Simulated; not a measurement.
**Structural relaxation of twisted h-SiC/h-AlN monolayer on bilayer, 27.80° (78 atoms)**

Aim: bring twisted h-SiC/h-AlN monolayer on bilayer, 27.80° (78 atoms) to a nearby minimum of the energy and see what moves.

Program: an electronic-structure code. Level of theory: Kohn-Sham DFT, PBE+D3(BJ), PAW (set soft_2), plane waves. Results are calculated unless marked as measured.

### Step 1. The structure

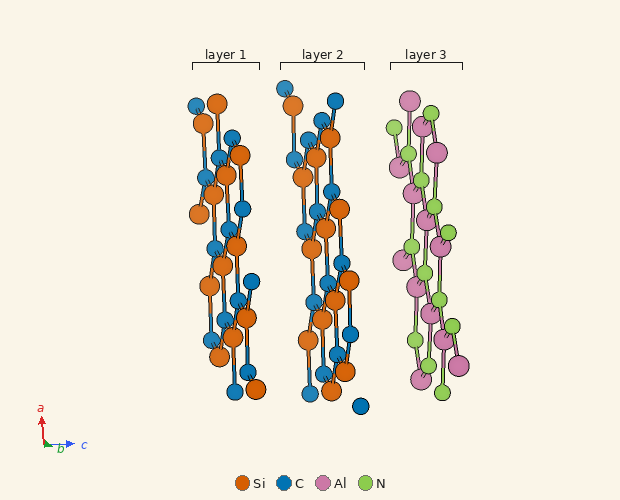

The cell as given, from the side, with the c axis across the page (silicon orange, carbon blue, aluminium pink, nitrogen green). Bonds to atoms that aren't drawn are left out. Some periodic images of atoms are drawn too.

The cell holds 78 atoms: 26 Si, 26 C, 13 Al and 13 N. Cell: a = 11.231 Å, b = 11.231 Å, c = 18.580 Å, α = 90.0°, β = 90.0°, γ = 120.0°. It derives from SiC and AlN. h-SiC (a = 3.1 Å) under h-AlN (a = 3.13 Å), monolayer on bilayer, commensurate cell of 13 unit cells a layer, twist 27.80 deg, both strained to the mean lattice constant; facing planes 3.19, 3.39 Å apart; 12 Å of vacuum; layers as built, displaced by a Gaussian of 0.01 Å. Regions: layer 1, 26 atoms (13 Si and 13 C); layer 2, 26 atoms (13 Si and 13 C); layer 3, 26 atoms (13 Al and 13 N). Vacuum lies along c.

Structure file:

```xyz
78
Lattice="11.2313 0.0000 0.0000 -5.6156 9.7266 0.0000 0.0000 0.0000 18.5800" Properties=species:S:1:pos:R:3
Si    0.4418    1.7484    6.0169
C     1.7192    0.4955    6.0082
Si   -0.4282    4.7454    6.0084
C     0.8763    3.4868    6.0043
Si   -1.2942    7.7324    6.0021
C     0.0018    6.4797    5.9919
Si    3.4528    0.9928    6.0116
C    -0.8890    9.4876    5.9776
Si    2.6018    4.0035    5.9902
C     3.8918    2.7551    5.9958
Si    1.7419    6.9910    5.9995
C     3.0140    5.7334    6.0101
Si    6.4875    0.2472    5.9870
C     2.1797    8.7434    6.0064
Si    5.6304    3.2259    6.0171
C     6.9068    1.9920    6.0088
Si    4.7475    6.2341    5.9798
C     6.0438    4.9930    6.0080
Si    3.8886    9.2361    5.9854
C     5.1858    7.9847    5.9835
Si    8.6284    2.5046    5.9859
C     9.9350    1.2466    6.0175
Si    7.7785    5.4689    6.0017
C    -2.1704    4.2392    6.0112
Si   -4.3214    8.4719    5.9950
C    -3.0313    7.2275    5.9902
Si    0.8744    3.5001    9.2014
C     2.1650    2.2489    9.1811
Si   -0.0006    6.4757    9.1765
C     1.2790    5.2405    9.1954
Si   -0.8727    9.4869    9.1860
C     0.4334    8.2293    9.2051
Si    3.8808    2.7277    9.1755
C     5.1679    1.4960    9.2034
Si    3.0343    5.7485    9.1824
C     4.3155    4.4857    9.1683
Si    2.1606    8.7304    9.1912
C     3.4541    7.4975    9.1895
Si    6.9052    1.9887    9.2062
C     8.2143    0.7447    9.1828
Si    6.0390    4.9933    9.1886
C     7.3357    3.7553    9.1941
Si    5.1814    7.9710    9.2032
C     6.4856    6.7116    9.1910
Si    9.9291    1.2403    9.1990
C    11.2182    0.0070    9.1837
Si   -2.1589    4.2517    9.1837
C    -0.8593    2.9753    9.1837
Si   -3.0248    7.2286    9.1858
C    -1.7360    5.9832    9.1863
Si    1.7056    0.4858    9.1828
C    -2.5773    8.9665    9.1692
Al    7.7664    1.0015   12.5761
N     7.3400    2.7495   12.6082
Al    5.6203    3.2507   12.5833
N     5.1775    4.9981   12.5796
Al    4.7566    0.2406   12.5688
N     4.3154    2.0082   12.5887
Al    3.4468    5.4918   12.5729
N     3.0228    7.2232   12.5631
Al    2.5838    2.4916   12.5725
N     2.1643    4.2348   12.5684
Al   -3.8923    9.2191   12.5978
N     1.2892    1.2349   12.5759
Al    1.2851    7.7355   12.5748
N     0.8685    9.4877   12.5751
Al    0.4173    4.7239   12.5874
N    -0.0163    6.4930   12.5954
Al   -0.4236    1.7393   12.5781
N    -0.8568    3.5000   12.5636
Al    4.3429    8.4863   12.5852
N     9.5094    0.4766   12.5894
Al   -1.7372    6.9855   12.5651
N    -2.1637    8.7113   12.5803
Al    8.6310    3.9825   12.5935
N    -3.0280    5.7267   12.5740
Al    6.5053    6.2197   12.5686
N     6.0591    7.9805   12.5842
```

What the set-up can't give: Only the Γ point is sampled, in a cell whose shortest periodic width is 10 Å.

### Step 2. Single point at the start

A single point comes first, to see the forces before anything moves.

File input.yaml:

```yaml
crystal:
  lattice:
    - [11.2313, 0.0, 0.0]
    - [-5.61565, 9.72659, 0.0]
    - [0.0, 0.0, 18.58]
  atoms:
    - { symbol: Si, position: [0.12921, 0.17975, 0.32384] }
    - { symbol: C, position: [0.17854, 0.05094, 0.32337] }
    - { symbol: Si, position: [0.20581, 0.48788, 0.32338] }
    - { symbol: C, position: [0.25726, 0.35848, 0.32316] }
    [... 68 atom lines left out ...]
    - { symbol: Al, position: [0.20442, 0.71819, 0.67627] }
    - { symbol: "N", position: [0.25516, 0.89562, 0.67709] }
    - { symbol: Al, position: [0.9732, 0.40944, 0.6778] }
    - { symbol: "N", position: [0.02478, 0.58877, 0.67675] }
    - { symbol: Al, position: [0.89894, 0.63945, 0.67646] }
    - { symbol: "N", position: [0.94972, 0.82048, 0.6773] }
kpoints:
  mp_grid: { grid: [1, 1, 1] }
hamiltonian:
  xc: pbe
  dispersion: d3bj
scf:
  occupations: { method: fixed }
output:
  forces: true
  populations: intrinsic
  dos:
    method: { smearing: { sigma: 0.08 } }
    de: 0.1
    projected:
      site_lists:
        Al: [Al]
        C: [C]
        "N": ["N"]
        Si: [Si]
        layer_1: [0, 1, 2, 3, 4, 5, 6, 7, 8, 9, 10, 11, 12, 13, 14, 15, 16, 17, 18, 19, 20, 21, 22, 23, 24, 25]
        layer_2: [26, 27, 28, 29, 30, 31, 32, 33, 34, 35, 36, 37, 38, 39, 40, 41, 42, 43, 44, 45, 46, 47, 48, 49, 50, 51]
        layer_3: [52, 53, 54, 55, 56, 57, 58, 59, 60, 61, 62, 63, 64, 65, 66, 67, 68, 69, 70, 71, 72, 73, 74, 75, 76, 77]
  eigenvalues: true
```

Launch:

```console
$ dft run input.yaml --threads 4 --pin off --max-ram 8192MiB --backend cpu --events-out ev --progress --plain --runs-dir out
```

Numbers of over 12 decimals in the logs are rounded to 6 here.

What it wrote:

```text
Engine: dft, aarch64-unknown-linux-gnu
Pseudopotentials: kind: paw
Pseudopotential: Si, paw, valence charge 4, recommended cutoff 420 eV (normal), Si.paw
Pseudopotential: C, paw, valence charge 4, recommended cutoff 420 eV (normal), C.paw
Pseudopotential: Al, paw, valence charge 3, recommended cutoff 420 eV (normal), Al.paw
Pseudopotential: N, paw, valence charge 5, recommended cutoff 420 eV (normal), N.paw
[... 5 lines on functional and potentials left out ...]
Crystal: 78 atoms, lattice volume = 2029.721 Å³
Basis set: ecut = 420 eV, 39681 PW (Γ), exchange–correlation on 160×160×250 points (8 copies of the dense FFT grid, shifted against one another)
Bands: 234, of which v1, the nominal top of the filled ones, is band 156 counted from 1 (155 counted from 0)
Symmetry: 1 space group operations
Space group: P1 (ITA 1), of the structure as read, at distance tolerance 1.3e-4 Å
k-points: 1
[... 9 lines on functional and potentials left out ...]
Initial density: superposition of atomic densities (neutral atoms: chi_scale 0, normalization atom), corrected by the library's trained network
Initial wavefunctions: pseudopotential atomic-orbital guess
Functional: x = pbe(κ = 0.804, μ = 0.219515), c = pbe(β = 0.066725)
SCF iter   1: F=—  HF=-35056.093060 eV  |F-HF|=—  |Δ(HF+E_count)|=         —  Δρ=2.46e-3  dr2=2.08e-1  ethr=1.77e-3  ⟨swp⟩=6.0  Hψ=1020  notcnv=0  defer=73
preconditioner: auto → Resta (q_TF=auto, 1.997 Å⁻¹)  ε∞=2.9  [insulator: Δε(μ)=2.191 eV  Ē_g=10.435 eV  n_scr=286 (ndim 8)  ℏωp=14.6 eV  f_vac=0.427  ε∞_Penn≈2.9  vacuum switching on, ρ_ref=7.9e-3 e/Å³]
SCF iter   2: F=—  HF=-35056.075156 eV  |F-HF|=—  |Δ(HF+E_count)|=   1.79e-2  Δρ=1.22e-3  dr2=4.26e-2  ethr=6.68e-5  ⟨swp⟩=3.0  Hψ=395  notcnv=0  defer=76
SCF iter   3: F=—  HF=-35056.081184 eV  |F-HF|=—  |Δ(HF+E_count)|=   6.03e-3  Δρ=4.81e-4  dr2=6.97e-3  ethr=1.36e-5  ⟨swp⟩=4.0  Hψ=322  notcnv=0  defer=76
SCF iter   4: F=—  HF=-35056.082291 eV  |F-HF|=—  |Δ(HF+E_count)|=   1.11e-3  Δρ=1.40e-4  dr2=4.02e-4  ethr=2.24e-6  ⟨swp⟩=2.0  Hψ=275  notcnv=0  defer=76
SCF iter   5: F=—  HF=-35056.082452 eV  |F-HF|=—  |Δ(HF+E_count)|=   1.61e-4  Δρ=8.26e-5  dr2=1.54e-4  ethr=1.29e-7  ⟨swp⟩=2.0  Hψ=318  notcnv=0  defer=76
SCF iter   6: F=—  HF=-35056.082441 eV  |F-HF|=—  |Δ(HF+E_count)|=   1.05e-5  Δρ=1.67e-5  dr2=5.76e-6  ethr=4.93e-8  ⟨swp⟩=2.0  Hψ=317  notcnv=0  defer=72
SCF iter   7: F=—  HF=-35056.082762 eV  |F-HF|=—  |Δ(HF+E_count)|=   3.21e-4  Δρ=9.03e-6  dr2=1.80e-6  ethr=1.85e-9  ⟨swp⟩=2.0  Hψ=390  notcnv=0  defer=72
SCF iter   8: F=—  HF=-35056.082762 eV  |F-HF|=—  |Δ(HF+E_count)|=   1.22e-8  Δρ=2.63e-6  dr2=1.13e-7  ethr=5.78e-10  ⟨swp⟩=2.0  Hψ=317  notcnv=0  defer=72
SCF iter   9: F=-35056.082762 eV  HF=-35056.082762 eV  |F-HF|=4.03e-9  |Δ(HF+E_count)|=   8.10e-8  Δρ=6.77e-7  dr2=1.33e-8  ethr=3.21e-11  ⟨swp⟩=26.0  Hψ=2294  notcnv=0
SCF 1 converged in 9 iterations: F = -35056.082762 eV  dr2 = 1.33e-8
  greatest PAW one-centre occupation: 0.792 electrons in one spin orbital (limit 2), on the N atom at site 75 (counted from 0), in its partial waves of l = 0
SCF converged after 9 iterations
Free energy (F): -35056.082762 eV
Harris-Foulkes:  -35056.082762 eV  (|F-HF|=4.03e-9)
Internal energy: -35056.082762 eV  (E = F + TS)
E sigma→0 (E₀):  -35056.082762 eV
Fermi energy:    0.603884 eV
--- Per-component energies (eV) ---
  E_band       = -1535.284795
  E_kinetic    = 5441.841888
  E_local      = -68477.334073  (includes V_loc(G=0)·N_el)
  E_nonlocal   = 2091.680031
  E_hartree    = 32045.699623
  E_xc         = -3993.450212
  E_vxc        = -4144.522238  (∫ρ·V_xc dr)
  E_paw        = -23648.692889  (= ΣΔE_a)
  E_vpaw       = -538.338164  (= ΣTr[D̂ρ^β])
  E_aug_tail   = 0.001597  (compensation charges beyond the density's cutoff)
  E_ewald      = 21498.943184
  E_disp       = -14.771910  (pairwise vdW)
  E_smearing   = -0.000000  (= −TS)
  E_closure    = 0.000000  (closes the sum)
  Σ components = -35056.082762   (vs F -35056.082762, Δ=0.00e0)
--- Forces (eV/Å), atoms counted from 1 ---
  atom   1  Si    -0.35598002    -0.07440826     0.11615333
  atom   2  C      0.24761001    -0.07643304    -0.02184469
  atom   3  Si    -0.04783363    -0.51650355     0.12445169
  atom   4  C     -0.17822066     0.37340955    -0.07523366
  atom   5  Si    -0.28393358    -0.04404592     0.08020175
  atom   6  C      0.23616535     0.44526592    -0.01246234
  atom   7  Si    -0.39079941     0.63887739     0.05350698
  atom   8  C      1.04613257    -0.39848765     0.00947605
  atom   9  Si    -0.22533423    -0.46786092     0.23223608
  atom  10  C      0.06270621    -0.41164715    -0.00289802
  atom  11  Si    -0.37490138     0.06733236     0.15947908
  atom  12  C      0.36375807     0.38463562    -0.13682209
  atom  13  Si    -0.53702751    -0.07170786     0.22070997
  atom  14  C     -0.56613548    -0.38310935    -0.13791296
[...]
atom  77  Al    -0.82968811     0.39239918    -0.22738644
  atom  78  N     -0.06776306    -0.42373989     0.07597350
  max |Σ_I F_I| component: 2.56e-4 eV/Å
--- Band table (eV) ---
  k-point 0: bands = ["-13.5223", "-13.3986", "-12.8796", "-12.7314", [... 218 levels ...], "6.5156", "6.5401", "6.5611", "6.5683", "6.6442", "6.9726", "7.0445", "7.0653", "7.0905", "7.1744", "7.1918", "7.2571"]
--- intrinsic populations: 78 sites ---
  site symbol       q [e]
     0     Si      2.9210
     1      C      5.0526
     2     Si      2.9255
[...]
77      N      6.1570
  spilling = -0.000000 (of n_electrons = 312.000000)
```

Run time: 22 s. Hardware: 4 threads of Arm Neoverse V1, shared host; peak memory 1.9 GiB.

The run gave:

```yaml
free_energy: -35056.0828 eV
free_energy_per_atom: -449.4370 eV/atom
scf_cycles: 9
r_m_s_force_component: 0.3203 eV/Å
longest_force: 1.119 eV/Å
fermi_energy: 0.6039 eV
spacing_of_highest_filled_and_lowest_empty_level: 2.078 eV
```

The r.m.s. force component of 0.32 eV/Å sets the starting point.

Length of the force by element:

```
element  coordination  atoms  mean length of the force (eV/Å)  spread  least   most
     Al           all     13                            0.531   0.253  0.275   1.05
      C           all     26                            0.516   0.215  0.147   1.12
      N           all     13                            0.498    0.19  0.251  0.884
     Si           all     26                            0.514   0.178  0.192  0.866
```

### Step 3. Relaxation

With the cell held, the atoms are moved downhill towards a nearby minimum.

input.yaml, the sections that differ from step 2:

```yaml
output:
  forces: true
relax:
  f_tol: 0.03
  max_steps: 200
# crystal, kpoints, hamiltonian, scf: as in step 2
```

What it wrote:

```text
[...]
Crystal: 78 atoms, lattice volume = 2029.721 Å³
Basis set: ecut = 420 eV, 39681 PW (Γ), exchange–correlation on 160×160×250 points (8 copies of the dense FFT grid, shifted against one another)
Bands: 234, of which v1, the nominal top of the filled ones, is band 156 counted from 1 (155 counted from 0)
Symmetry: 1 space group operations
[...]
k-points: 1
[...]
SCF iter   1: F=—  HF=-35056.090099 eV  |F-HF|=—  |Δ(HF+E_count)|=         —  Δρ=2.46e-3  dr2=2.12e-1  ethr=1.77e-3  ⟨swp⟩=6.0  Hψ=995  notcnv=0  defer=73
[...]
SCF iter   3: F=—  HF=-35056.081160 eV  |F-HF|=—  |Δ(HF+E_count)|=   6.26e-3  Δρ=4.83e-4  dr2=7.17e-3  ethr=1.35e-5  ⟨swp⟩=3.0  Hψ=283  notcnv=0  defer=42
automatic band count: iteration 3 solves 200 bands in place of 234: the levels show a gap, and the empty bands left out lie too high to hold charge; the band table lists the bands solved (type scf.n_extra_bands for more)
SCF iter   4: F=—  HF=-35056.082597 eV  |F-HF|=—  |Δ(HF+E_count)|=   1.44e-3  Δρ=1.33e-4  dr2=3.57e-4  ethr=2.30e-6  ⟨swp⟩=2.0  Hψ=358  notcnv=0  defer=42
[...]
SCF iter   6: F=-35056.082760 eV  HF=-35056.082759 eV  |F-HF|=1.45e-6  |Δ(HF+E_count)|=   1.96e-5  Δρ=1.62e-5  dr2=5.43e-6  ethr=7.21e-9  ⟨swp⟩=3.0  Hψ=833  notcnv=0
SCF 1 converged in 6 iterations: F = -35056.082760 eV  dr2 = 5.43e-6
[...]
relax step   1: F+E_penalty+E_count = -35056.08276029 eV  Δ(F+E_penalty+E_count) = +0.000e0 eV  max|allowed force component| = 1.046e0 eV/Å  Δτ_max = 0.0000 Å  (6 SCF iters, dr2 threshold 2.25e-5 eV, accepted)
[... from here on, the SCF cycles and remarks between the steps are left out ...]
relax step   2: F+E_penalty+E_count = -35056.40398163 eV  Δ(F+E_penalty+E_count) = -3.212e-1 eV  max|allowed force component| = 5.283e-1 eV/Å  Δτ_max = 0.1917 Å  (7 SCF iters, dr2 threshold 6.84e-5 eV, accepted)
relax step   3: F+E_penalty+E_count = -35056.50158494 eV  Δ(F+E_penalty+E_count) = -9.760e-2 eV  max|allowed force component| = 3.702e-1 eV/Å  Δτ_max = 0.0622 Å  (6 SCF iters, dr2 threshold 1.74e-5 eV, accepted)
relax step   4: F+E_penalty+E_count = -35056.63734169 eV  Δ(F+E_penalty+E_count) = -1.358e-1 eV  max|allowed force component| = 1.240e-1 eV/Å  Δτ_max = 0.1940 Å  (7 SCF iters, dr2 threshold 3.49e-5 eV, accepted)
relax step   5: F+E_penalty+E_count = -35056.66698387 eV  Δ(F+E_penalty+E_count) = -2.964e-2 eV  max|allowed force component| = 2.478e-1 eV/Å  Δτ_max = 0.1211 Å  (8 SCF iters, dr2 threshold 1.72e-6 eV, accepted)
relax step   6: F+E_penalty+E_count = -35056.72971550 eV  Δ(F+E_penalty+E_count) = -6.273e-2 eV  max|allowed force component| = 5.657e-1 eV/Å  Δτ_max = 0.1825 Å  (7 SCF iters, dr2 threshold 6.89e-6 eV, accepted)
relax step   7: F+E_penalty+E_count = -35056.85610769 eV  Δ(F+E_penalty+E_count) = -1.264e-1 eV  max|allowed force component| = 7.117e-1 eV/Å  Δτ_max = 0.1027 Å  (6 SCF iters, dr2 threshold 1.00e-4 eV, accepted)
relax step   8: F+E_penalty+E_count = -35056.96619190 eV  Δ(F+E_penalty+E_count) = -1.101e-1 eV  max|allowed force component| = 8.483e-1 eV/Å  Δτ_max = 0.0770 Å  (5 SCF iters, dr2 threshold 1.00e-4 eV, accepted)
relax step   9: F+E_penalty+E_count = -35057.04614915 eV  Δ(F+E_penalty+E_count) = -7.996e-2 eV  max|allowed force component| = 8.547e-1 eV/Å  Δτ_max = 0.0444 Å  (5 SCF iters, dr2 threshold 1.00e-4 eV, accepted)
relax step  10: F+E_penalty+E_count = -35057.06538809 eV  Δ(F+E_penalty+E_count) = -1.924e-2 eV  max|allowed force component| = 1.985e0 eV/Å  Δτ_max = 0.1948 Å  (6 SCF iters, dr2 threshold 1.00e-4 eV, accepted)
relax step  11: F+E_penalty+E_count = -35057.19429480 eV  Δ(F+E_penalty+E_count) = -1.289e-1 eV  max|allowed force component| = 5.682e-2 eV/Å  Δτ_max = 0.0776 Å  (5 SCF iters, dr2 threshold 1.00e-4 eV, accepted)
relax step  12: F+E_penalty+E_count = -35057.19430469 eV  Δ(F+E_penalty+E_count) = -9.882e-6 eV  max|allowed force component| = 5.661e-2 eV/Å  Δτ_max = 0.0000 Å  (5 SCF iters, accepted)
relax step  13: F+E_penalty+E_count = -35057.19720656 eV  Δ(F+E_penalty+E_count) = -2.902e-3 eV  max|allowed force component| = 2.023e-2 eV/Å  Δτ_max = 0.0142 Å  (7 SCF iters, accepted)
SCF converged after 7 iterations
Free energy (F): -35057.197207 eV
[...]
Internal energy: -35057.197207 eV  (E = F + TS)
E sigma→0 (E₀):  -35057.197207 eV
Fermi energy:    0.662269 eV
[...]
--- Forces (eV/Å), atoms counted from 1 ---
  atom   1  Si     0.00317656     0.00229615    -0.00076511
  atom   2  C     -0.00075565     0.00012610     0.00374688
  atom   3  Si     0.00119845     0.00097658    -0.00253209
  atom   4  C      0.00077633    -0.00075912    -0.00221667
  atom   5  Si     0.00055241    -0.00083584    -0.00224908
  atom   6  C     -0.00060760    -0.00016381    -0.00735508
  atom   7  Si    -0.00020705    -0.00472961    -0.00377292
  atom   8  C     -0.00129324     0.00177965     0.00317551
  atom   9  Si    -0.00271211    -0.00077305     0.00015992
  atom  10  C      0.00362288     0.00384768     0.00288712
  atom  11  Si     0.00000225     0.00056317    -0.00273810
  atom  12  C      0.00077272    -0.00097617     0.00299999
  atom  13  Si     0.00315191    -0.00487706     0.00068425
  atom  14  C     -0.00041372     0.00072231    -0.00334747
[...]
atom  77  Al     0.00222083    -0.00423412    -0.01552650
  atom  78  N     -0.00291282    -0.00292084     0.00897207
  max |Σ_I F_I| component: 3.65e-4 eV/Å
--- Relaxed structure (13 steps of the walk, 13 accepted, 0 SCFs on fresh bases) ---
  F+E_penalty+E_count = -35057.19720656 eV   max|allowed force component| = 2.023e-2 eV/Å
  atoms:
    - { symbol: Si, position: [0.127568, 0.179293, 0.332955] }
    - { symbol: C, position: [0.179358, 0.051732, 0.330484] }
    - { symbol: Si, position: [0.205896, 0.488471, 0.336369] }
    - { symbol: C, position: [0.256288, 0.359001, 0.335910] }
[...]
- { symbol: N, position: [0.947726, 0.820571, 0.670410] }
```

Run time: 1.8 min. Hardware: 4 threads; peak memory 1.8 GiB.

The steps of the relaxation:

```
step  energy less that of the first step (eV)  largest force component (eV/Å)
   1                                   0.0000                          1.0461
   2                                  -0.3212                          0.5283
   3                                  -0.4188                          0.3702
   4                                  -0.5546                          0.1240
   5                                  -0.5842                          0.2478
   6                                  -0.6470                          0.5657
   7                                  -0.7733                          0.7117
   8                                  -0.8834                          0.8483
   9                                  -0.9634                          0.8547
  10                                  -0.9826                          1.9850
  11                                  -1.1115                          0.0568
  12                                  -1.1115                          0.0566
  13                                  -1.1144                          0.0202
```

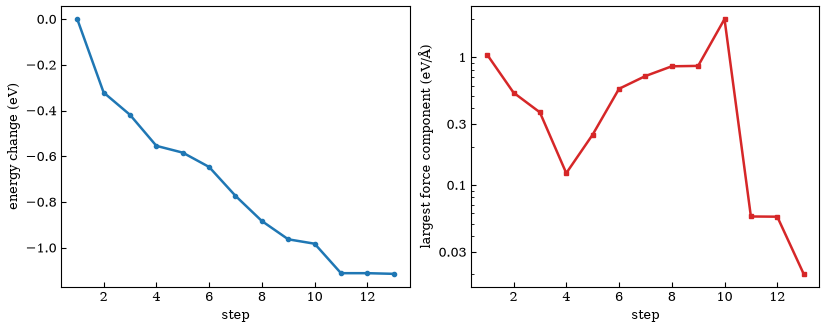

Energy and largest force along the relaxation.

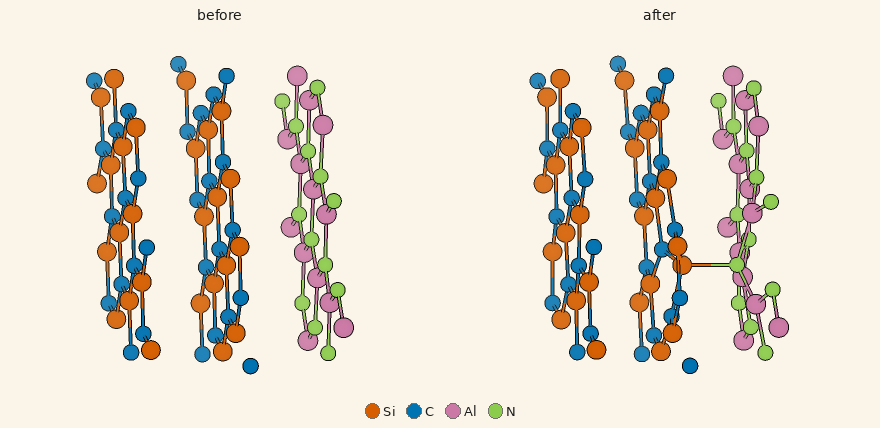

Before and after, at one scale. Bonds to atoms that aren't drawn are left out.

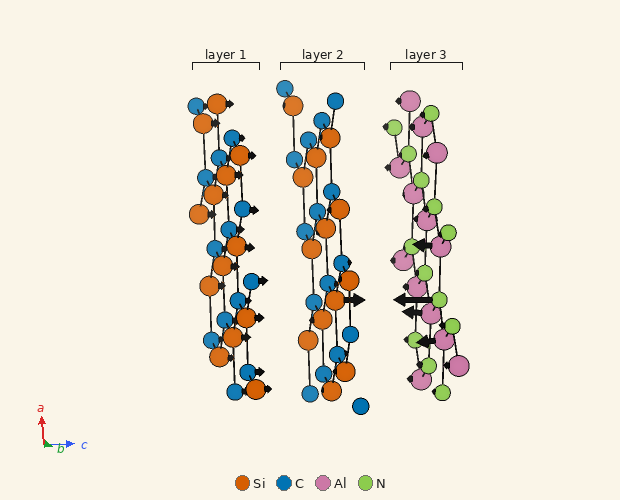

Displacements in the relaxation, exaggerated; the longest in the cell stands for 0.97 Å. Bonds to atoms that aren't drawn are left out. Some periodic images of atoms are drawn too.

The atoms that moved most (Å):

```
atom      dx      dy      dz  length
 N68   0.017  -0.010  -0.971   0.971
Si29  -0.001   0.008   0.550   0.550
Al67   0.058  -0.026  -0.507   0.511
Al65   0.024   0.050  -0.492   0.495
Al73  -0.045  -0.022  -0.484   0.486
Si11  -0.029  -0.011   0.250   0.252
 C26   0.006   0.004   0.250   0.250
  C8   0.026  -0.014   0.247   0.249
```

The relaxation changed the energy by -14.3 meV/atom, and atoms moved by 0.21 Å r.m.s., 0.97 Å at most.

[end of part 1 of 2]

[Logs are printed without paths, hosts, clocks, repeated set-up lines and the standing remarks that a program may print on its own settings, such as how far it seeks lower states.]

[Hosts, paths, dates, database ids (printed as entryN), source tags and the programs' standing remarks are cut or masked in the printed files.]
